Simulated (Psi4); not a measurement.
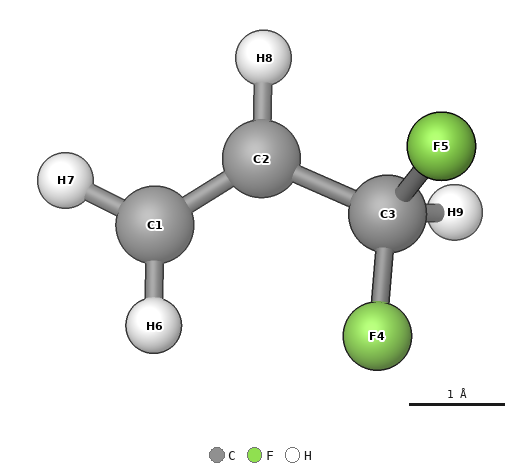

**Figure 1.** The structure (ball-and-stick view, seen at a tilt; atoms are numbered from 1 in the order of the input). Bond lengths as drawn: C–C 1.32 to 1.49 Å, C–F 1.35 to 1.36 Å and C–H 1.08 to 1.10 Å.

## Energy and gradient calculation of C3H4F2

System: C3H4F2, SMILES C=CC(F)F.
Method: wB97X-D/def2-SVPD, RKS (Psi4 1.11).

The geometry comes from this level: PBE0-D4/def2-TZVP.

**The input (calc.in)**
```
memory 1600 mb

molecule {
  C     -0.521900    -0.520600    -1.183700
  C      0.228000    -0.538200    -0.095400
  C      0.252000     0.558900     0.913000
  F     -0.462400     1.634000     0.503400
  F      1.535300     0.972500     1.112300
  H     -1.169700     0.318600    -1.407000
  H     -0.507700    -1.345300    -1.885700
  H      0.877500    -1.376400     0.137500
  H     -0.142500     0.250400     1.888600
  symmetry c1
}

set {
  basis         def2-SVPD
  reference     rks
  scf_type      df
  diis_max_vecs 4
}

e, wfn = gradient('wb97x-d', return_wfn=True)
print_variables()
```

Hardware: 1 thread of AMD EPYC (Zen 5), 16 GiB of memory available, shared host.

Launch command:
```bash
psi4 calc.in calc.out -n 1
```

**Log**
```
Psi4 1.11 release

gradient() will perform analytic gradient computation.

   => Loading Basis Set <=

    Name: DEF2-SVPD
    Role: ORBITAL
    Keyword: BASIS

   => WB97X-D: Empirical Dispersion <=

    Chai and Head-Gordon Dispersion Correction

        s6 =       1.000000

         ---------------------------------------------------------
                                   SCF
                              RKS Reference
                        1 Threads,   1525 MiB Core
         ---------------------------------------------------------

  ==> Geometry <==

    Molecular point group: c1
    Full point group: C1

    Geometry (in Angstrom), charge = 0, multiplicity = 1:

       Center              X                  Y                   Z               Mass
    ------------   -----------------  -----------------  -----------------  -----------------
         C           -0.764515299834    -1.050549972847    -1.504430694892    12.000000000000
         C           -0.014615299834    -1.068149972847    -0.416130694892    12.000000000000
         C            0.009384700166     0.028950027153     0.592269305108    12.000000000000
         F           -0.705015299834     1.104050027153     0.182669305108    18.998403162730
         F            1.292684700166     0.442550027153     0.791569305108    18.998403162730
         H           -1.412315299834    -0.211349972847    -1.727730694892     1.007825032230
         H           -0.750315299834    -1.875249972847    -2.206430694892     1.007825032230
         H            0.634884700166    -1.906349972847    -0.183230694892     1.007825032230
         H           -0.385115299834    -0.279549972847     1.567869305108     1.007825032230

  Running in c1 symmetry.

  Rotational constants: A =      0.29852  B =      0.14078  C =      0.10432 [cm^-1]
  Rotational constants: A =   8949.47646  B =   4220.42885  C =   3127.41444 [MHz]
  Nuclear repulsion =  176.659445294674128

  Charge       = 0
  Multiplicity = 1
  Electrons    = 40
  Nalpha       = 20
  Nbeta        = 20

  ==> Algorithm <==

  SCF Algorithm Type is DF.
  DIIS enabled.
  MOM disabled.
  Fractional occupation disabled.
  Guess Type is SAD.
  Energy threshold   = 1.00e-08
  Density threshold  = 1.00e-08
  Integral threshold = 1.00e-12

  ==> Primary Basis <==

  Basis Set: DEF2-SVPD
    Blend: DEF2-SVPD
    Number of shells: 58
    Number of basis functions: 138
    Number of Cartesian functions: 148
    Spherical Harmonics?: true
    Max angular momentum: 2

  ==> DFT Potential <==

   => LibXC <=

    Version 7.1.2

   => Composite Functional: WB97X-D <=

    wB97X-D Hyb-GGA Exchange-Correlation Functional

    Deriv               =              1
    GGA                 =           TRUE
    Meta                =          FALSE

    Exchange Hybrid     =           TRUE
    MP2 Hybrid          =          FALSE

   => Exchange-Correlation Functionals <=

    1.0000   wB97X-D range-separated functional

   => Exact (HF) Exchange <=

    0.7780            HF,LR [omega = 0.2000]
    0.2220               HF

   => LibXC Density Thresholds  <==

    XC_HYB_GGA_XC_WB97X_D:  1.00E-14

   => Molecular Quadrature <=

    Radial Scheme          =       TREUTLER
    Pruning Scheme         =           NONE
    Nuclear Scheme         =       TREUTLER

    Blocking Scheme        =         OCTREE
    BS radius alpha        =              1
    Pruning alpha          =              1
    Radial Points          =             75
    Spherical Points       =            302
    Total Points           =         194813
    Total Blocks           =           1502
    Max Points             =            256
    Max Functions          =            137
    Weights Tolerance      =       1.00E-15

   => Loading Basis Set <=

    Name: (DEF2-SVPD AUX)
    Role: JKFIT
    Keyword: DF_BASIS_SCF

  ==> Integral Setup <==

  DFHelper Memory: AOs need 0.196 GiB; user supplied 0.429 GiB.
  SCF_SUBTYPE=INCORE selected. In-core MEM_DF algorithm will be used.
  Using in-core AOs.

  ==> MemDFJK: Density-Fitted J/K Matrices <==

    J tasked:                   Yes
    K tasked:                   Yes
    wK tasked:                  Yes
    Omega:                2.000E-01
    Memory [MiB]:               439
    Algorithm:                 Core
    Schwarz Cutoff:           1E-12
    Mask sparsity (%):       0.5671
    Fitting Condition:        1E-10

   => Auxiliary Basis Set <=

  Basis Set: (DEF2-SVPD AUX)
    Blend: DEF2-UNIVERSAL-JKFIT
    Number of shells: 149
    Number of basis functions: 451
    Number of Cartesian functions: 533
    Spherical Harmonics?: true
    Max angular momentum: 4

  Cached 100.0% of DFT collocation blocks in 0.689 [GiB].

  Minimum eigenvalue in the overlap matrix is 7.0774740093E-05.
  Reciprocal condition number of the overlap matrix is 7.0677842073E-06.
    Using symmetric orthogonalization.

  ==> Pre-Iterations <==

  SCF Guess: Superposition of Atomic Densities via on-the-fly atomic UHF (no occupation information).

   -------------------------
    Irrep   Nso     Nmo
   -------------------------
     A        138     138
   -------------------------
    Total     138     138
   -------------------------

  ==> Iterations <==

                           Total Energy        Delta E     RMS |[F,P]|

   @DF-RKS iter SAD:  -315.48968560450317   -3.15490e+02   0.00000e+00
   @DF-RKS iter   1:  -315.94052444313485   -4.50839e-01   3.86495e-03 ADIIS/DIIS
   @DF-RKS iter   2:  -315.99437390981404   -5.38495e-02   3.24497e-03 ADIIS/DIIS
   @DF-RKS iter   3:  -316.06908706233150   -7.47132e-02   4.69659e-04 ADIIS/DIIS
   @DF-RKS iter   4:  -316.07057667057660   -1.48961e-03   1.43783e-04 ADIIS/DIIS
   @DF-RKS iter   5:  -316.07076044861117   -1.83778e-04   2.42480e-05 DIIS
   @DF-RKS iter   6:  -316.07076622097713   -5.77237e-06   1.28075e-05 DIIS
   @DF-RKS iter   7:  -316.07076768494778   -1.46397e-06   4.80073e-06 DIIS
   @DF-RKS iter   8:  -316.07076790690832   -2.21961e-07   2.32236e-06 DIIS
   @DF-RKS iter   9:  -316.07076795400758   -4.70993e-08   9.66369e-07 DIIS
   @DF-RKS iter  10:  -316.07076796110039   -7.09281e-09   3.46879e-07 DIIS
   @DF-RKS iter  11:  -316.07076796240676   -1.30638e-09   1.45084e-07 DIIS
   @DF-RKS iter  12:  -316.07076796267734   -2.70575e-10   6.75003e-08 DIIS
   @DF-RKS iter  13:  -316.07076796271815   -4.08136e-11   4.70096e-08 DIIS
   @DF-RKS iter  14:  -316.07076796273697   -1.88152e-11   1.55853e-08 DIIS
   @DF-RKS iter  15:  -316.07076796274049   -3.52429e-12   8.36968e-09 DIIS
  Energy and wave function converged.

  ==> Post-Iterations <==

   Electrons on quadrature grid:
      Ntotal   =   39.9999755293 ; deviation = -2.447e-05

    Orbital Energies [Eh]
    ---------------------

    Doubly Occupied:

       1A    -24.840595     2A    -24.836194     3A    -10.469998
       4A    -10.324228     5A    -10.319960     6A     -1.351463
       7A     -1.289248     8A     -0.906078     9A     -0.798357
      10A     -0.694151    11A     -0.655912    12A     -0.648814
      13A     -0.617036    14A     -0.553495    15A     -0.520027
      16A     -0.519179    17A     -0.499360    18A     -0.482023
      19A     -0.433989    20A     -0.380505

    Virtual:

      21A      0.047451    22A      0.091626    23A      0.111478
      24A      0.125317    25A      0.156303    26A      0.158900
      27A      0.180505    28A      0.192784    29A      0.210878
      30A      0.218832    31A      0.232556    32A      0.239113
      33A      0.246221    34A      0.259131    35A      0.268274
      36A      0.290426    37A      0.299891    38A      0.310693
      39A      0.331450    40A      0.339941    41A      0.365802
      42A      0.372967    43A      0.376971    44A      0.395063
      45A      0.397702    46A      0.414313    47A      0.428159
      48A      0.430807    49A      0.440162    50A      0.476849
      51A      0.483816    52A      0.488961    53A      0.507624
      54A      0.515117    55A      0.519639    56A      0.539253
      57A      0.547990    58A      0.560621    59A      0.571890
      60A      0.578835    61A      0.591880    62A      0.611937
      63A      0.638527    64A      0.647516    65A      0.672450
      66A      0.689871    67A      0.712306    68A      0.741058
      69A      0.770095    70A      0.810506    71A      0.823307
      72A      0.852496    73A      0.872036    74A      0.886310
      75A      0.895711    76A      0.944943    77A      0.965097
      78A      0.980629    79A      0.995031    80A      1.014130
      81A      1.052048    82A      1.061954    83A      1.069589
      84A      1.100797    85A      1.115271    86A      1.149950
      87A      1.180077    88A      1.195970    89A      1.230425
      90A      1.246469    91A      1.293048    92A      1.353313
      93A      1.466739    94A      1.562182    95A      1.596919
      96A      1.628049    97A      1.690154    98A      1.738983
      99A      1.784743   100A      1.847529   101A      1.871273
     102A      1.877894   103A      1.883039   104A      1.923441
     105A      1.973913   106A      1.984945   107A      2.046899
     108A      2.055727   109A      2.073759   110A      2.103842
     111A      2.164676   112A      2.169087   113A      2.227544
     114A      2.326942   115A      2.364942   116A      2.390976
     117A      2.403000   118A      2.472480   119A      2.507155
     120A      2.544099   121A      2.581442   122A      2.634642
     123A      2.758122   124A      2.940304   125A      2.982746
     126A      3.048391   127A      3.200461   128A      3.398241
     129A      3.426053   130A      3.456302   131A      3.468142
     132A      3.491847   133A      3.519974   134A      3.551417
     135A      3.665974   136A      3.725732   137A      3.931138
     138A      4.084799

    Final Occupation by Irrep:
              A
    DOCC [    20 ]
    NA   [    20 ]
    NB   [    20 ]

  @DF-RKS Final Energy:  -316.07076796274049

   => Energetics <=

    Nuclear Repulsion Energy =            176.6594452946741285
    One-Electron Energy =                -784.8540081676669615
    Two-Electron Energy =                 319.0390761724453910
    DFT Exchange-Correlation Energy =     -26.9128341484903402
    Empirical Dispersion Energy =          -0.0024471137027071
    VV10 Nonlocal Energy =                  0.0000000000000000
    Total Energy =                       -316.0707679627404900

Computation Completed

Properties will be evaluated at   0.000000,   0.000000,   0.000000 [a0]

Properties computed using the SCF density matrix

 Multipole Moments:

 ------------------------------------------------------------------------------------
     Multipole            Electronic (a.u.)      Nuclear  (a.u.)        Total (a.u.)
 ------------------------------------------------------------------------------------

 L = 1.  Multiply by 2.5417464519 to convert [e a0] to [Debye]
 Dipole X            :          1.9965194           -2.3476294           -0.3511100
 Dipole Y            :          4.6576134           -5.4643300           -0.8067166
 Dipole Z            :          3.2352320           -3.3091519           -0.0739200
 Magnitude           :                                                    0.8829123

 ------------------------------------------------------------------------------------

	total time  =         10 seconds =       0.17 minutes

         ------------------------------------------------------------
                                   SCF GRAD
         ------------------------------------------------------------

  ==> Geometry <==

    Molecular point group: c1
    Full point group: C1

    Geometry (in Angstrom), charge = 0, multiplicity = 1:

       Center              X                  Y                   Z               Mass
    ------------   -----------------  -----------------  -----------------  -----------------
         C           -0.764515299834    -1.050549972847    -1.504430694892    12.000000000000
         C           -0.014615299834    -1.068149972847    -0.416130694892    12.000000000000
         C            0.009384700166     0.028950027153     0.592269305108    12.000000000000
         F           -0.705015299834     1.104050027153     0.182669305108    18.998403162730
         F            1.292684700166     0.442550027153     0.791569305108    18.998403162730
         H           -1.412315299834    -0.211349972847    -1.727730694892     1.007825032230
         H           -0.750315299834    -1.875249972847    -2.206430694892     1.007825032230
         H            0.634884700166    -1.906349972847    -0.183230694892     1.007825032230
         H           -0.385115299834    -0.279549972847     1.567869305108     1.007825032230

  Nuclear repulsion =  176.659445294674128

  ==> Basis Set <==

  Basis Set: DEF2-SVPD
    Blend: DEF2-SVPD
    Number of shells: 58
    Number of basis functions: 138
    Number of Cartesian functions: 148
    Spherical Harmonics?: true
    Max angular momentum: 2

  ==> DFJKGrad: Density-Fitted SCF Gradients <==

    Gradient:                    1
    J tasked:                  Yes
    K tasked:                  Yes
    wK tasked:                 Yes
    Omega:               2.000E-01
    Integrals threads:           1
    Memory [MiB]:             1144
    Schwarz Cutoff:          1E-12
    Fitting Condition:       1E-10

   => Auxiliary Basis Set <=

  Basis Set: (DEF2-SVPD AUX)
    Blend: DEF2-UNIVERSAL-JKFIT
    Number of shells: 149
    Number of basis functions: 451
    Number of Cartesian functions: 533
    Spherical Harmonics?: true
    Max angular momentum: 4

  ==> DFT Potential <==

   => LibXC <=

    Version 7.1.2

   => Composite Functional: WB97X-D <=

    wB97X-D Hyb-GGA Exchange-Correlation Functional

    Deriv               =              1
    GGA                 =           TRUE
    Meta                =          FALSE

    Exchange Hybrid     =           TRUE
    MP2 Hybrid          =          FALSE

   => Exchange-Correlation Functionals <=

    1.0000   wB97X-D range-separated functional

   => Exact (HF) Exchange <=

    0.7780            HF,LR [omega = 0.2000]
    0.2220               HF

   => LibXC Density Thresholds  <==

    XC_HYB_GGA_XC_WB97X_D:  1.00E-14

   => Molecular Quadrature <=

    Radial Scheme          =       TREUTLER
    Pruning Scheme         =           NONE
    Nuclear Scheme         =       TREUTLER

    Blocking Scheme        =         OCTREE
    BS radius alpha        =              1
    Pruning alpha          =              1
    Radial Points          =             75
    Spherical Points       =            302
    Total Points           =         194813
    Total Blocks           =           1502
    Max Points             =            256
    Max Functions          =            137
    Weights Tolerance      =       1.00E-15

  -Total Gradient:
     Atom            X                  Y                   Z
    ------   -----------------  -----------------  -----------------
       1        0.002455929935     0.000264468032     0.003981838186
       2       -0.001920107322    -0.000049772988    -0.003106321203
       3       -0.000768057839    -0.002530594966    -0.000303997444
       4        0.000965140760    -0.001652672950     0.000256750026
       5       -0.001785303822    -0.000674175010    -0.000470415188
       6        0.003062796921    -0.003990542617     0.001067239234
       7       -0.000232957408     0.003850897364     0.003031224525
       8       -0.002941046458     0.003838658116    -0.001061454893
       9        0.001307541313     0.000978941751    -0.003418920787

	total time  =          2 seconds =       0.03 minutes

  Variable Map:
  ----------------------------------------------------------------------------
  "CURRENT ENERGY"                       =>    -316.070767962740
  "CURRENT REFERENCE ENERGY"             =>    -316.070767962740
  "DD SOLVATION ENERGY"                  =>       0.000000000000
  "DFT FUNCTIONAL TOTAL ENERGY"          =>    -316.068320849038
  "DFT TOTAL ENERGY"                     =>    -316.070767962740
  "DFT VV10 ENERGY"                      =>       0.000000000000
  "DFT XC ENERGY"                        =>     -26.912834148490
  "DISPERSION CORRECTION ENERGY"         =>      -0.002447113703
  "GRID ELECTRONS ALPHA"                 =>      19.999987764626
  "GRID ELECTRONS BETA"                  =>      19.999987764626
  "GRID ELECTRONS TOTAL"                 =>      39.999975529251
  "NUCLEAR REPULSION ENERGY"             =>     176.659445294674
  "ONE-ELECTRON ENERGY"                  =>    -784.854008167667
  "PCM POLARIZATION ENERGY"              =>       0.000000000000
  "PE ENERGY"                            =>       0.000000000000
  "SCF ITERATION ENERGY"                 =>    -316.070767962740
  "SCF ITERATIONS"                       =>      15.000000000000
  "SCF TOTAL ENERGY"                     =>    -316.070767962740
  "TWO-ELECTRON ENERGY"                  =>     319.039076172445
  "WB97X-D DISPERSION CORRECTION ENERGY" =>      -0.002447113703
  "XC GRID RADIAL POINTS"                =>      75.000000000000
  "XC GRID SPHERICAL POINTS"             =>     302.000000000000
  "XC GRID TOTAL POINTS"                 =>  194813.000000000000

  Array Variable Map:
  ----------------------------------------------------------------------------
  "-D GRADIENT"                          =>       0.000028601362 ... -0.000000824907 9 by 3
  "CURRENT DIPOLE"                       =>      -0.351110013888 ... -0.073919950913 1 by 3
  "CURRENT GRADIENT"                     =>       0.002455929935 ... -0.003418920787 9 by 3
  "DFT TOTAL GRADIENT"                   =>       0.002455929935 ... -0.003418920787 9 by 3
  "SCF DIPOLE"                           =>      -0.351110013888 ... -0.073919950913 1 by 3
  "SCF TOTAL ENERGIES"                   =>    -315.489685604503 ... -316.070767962740 1 by 16
  "SCF TOTAL GRADIENT"                   =>       0.002455929935 ... -0.003418920787 9 by 3

    Psi4 run time: 0:00:12.51
```

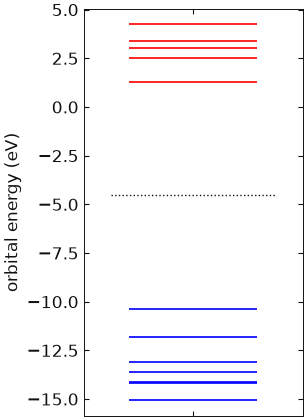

**Figure 2.** Orbital energies near the frontier; the dotted line parts filled from empty levels, and levels within 0.02 eV of each other stand side by side. Highest filled −10.35 eV, lowest empty 1.29 eV, 11.64 eV apart.

**Key numbers**

| quantity | value |
| --- | --- |
| outcome | converged |
| total energy | −316.070768 hartree |
| dispersion energy | −0.002447 hartree |
| basis functions | 138 |
| largest force | 0.264 eV/Å |
| HOMO | −10.35 eV |
| LUMO | 1.29 eV |
| dipole moment | 2.24 D |
| wall time | 13 s |
| peak memory | 1.1 GiB |
